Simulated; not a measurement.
**C2HFLi (charge +1): density, localisation and related maps**

| atom | x (Å) | y (Å) | z (Å) |
| --- | --- | --- | --- |
| C | -1.5941 | -0.0705 | -1.9614 |
| C | -1.2698 | -1.2378 | -1.9780 |
| F | -1.9484 | 1.2008 | -1.9379 |
| Li | -2.2490 | 2.8458 | -2.7413 |
| H | -0.9797 | -2.2826 | -1.9918 |

Geometry: PBE-D3(BJ)/def2-SVP.

Computed with isolated molecule in a Gaussian basis; Kohn-Sham density functional theory, functional PBE0.

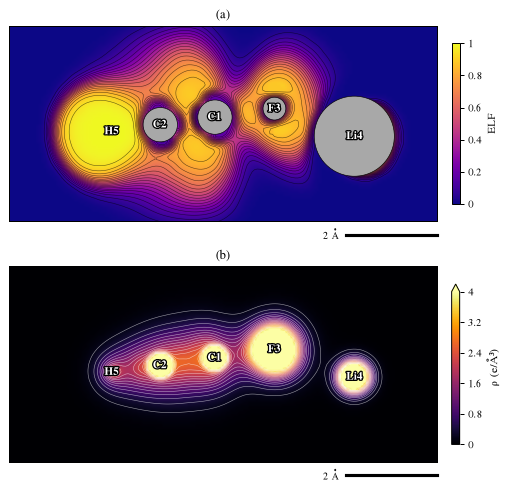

Figure 1. (a) electron localisation function; (b) electron density on the molecular plane. Grey discs cover the atomic cores in the ELF map.

**Interpret the plot.**

- The section cuts through C, F, Li and H sites.
- C–C (1.21 Å): ρ at the midpoint is about 2.6 e/Å³; the ELF peaks at about 0.80 between the atoms: a short, multiple covalent bond.
- C–F (1.32 Å): ρ is about 2.4 e/Å³ halfway, with its minimum of 1.8 e/Å³ about 0.5 Å from C; the ELF peaks at about 0.85 between the atoms, as expected for a polar covalent bond.
- Li–F (1.86 Å): ρ at the midpoint is about 0.32 e/Å³; the ELF peaks at about 0.85 in the valence shell of F, 0.5 Å from its nucleus, and is about 0.30 at the midpoint: an ionic contact with no shared pair.
- C–H (1.08 Å): ρ at the midpoint is about 2.1 e/Å³; the ELF climbs to about 1 towards the hydrogen, as it does in any bond to H (a covalent bond by its length).

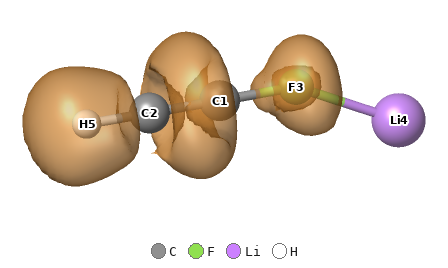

Figure 2. Isosurface of the electron localisation function at 0.75 (orange), seen at a tilt. Core shells and regions of very low density are left out.

**Identify the bonds, lone pairs and shells in this picture.**

The ELF exceeds this value in one region between bonded C–C atoms (shared pairs), one region around a hydrogen nucleus and one region on F in which the atom's valence shell and bonds are merged.

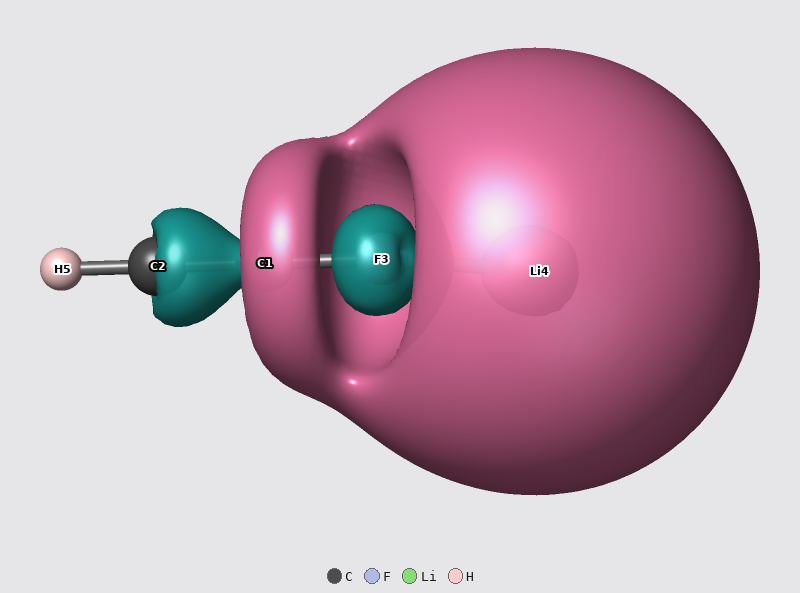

Figure 3. The LUMO at ±0.06 Å⁻³ᐟ² (teal and pink are the two phases), seen from one side.

**Describe this orbital and give its energy.**

Its weight (Hirshfeld) is mainly on Li4 (about 80 %), F3 (about 10 %) and C1 (about 10 %). Its energy is −5.90 eV.

Time and hardware: the run behind this (5 atoms in its input) took 3.9 s of wall time on one thread of Intel Xeon Platinum 8488C (Sapphire Rapids). Launch command: `dft run input.yaml --threads 1 --pin off --max-ram 2610MiB --events-out events.jsonl --progress --plain --runs-dir runs`. The host was shared, and the program was a development build.
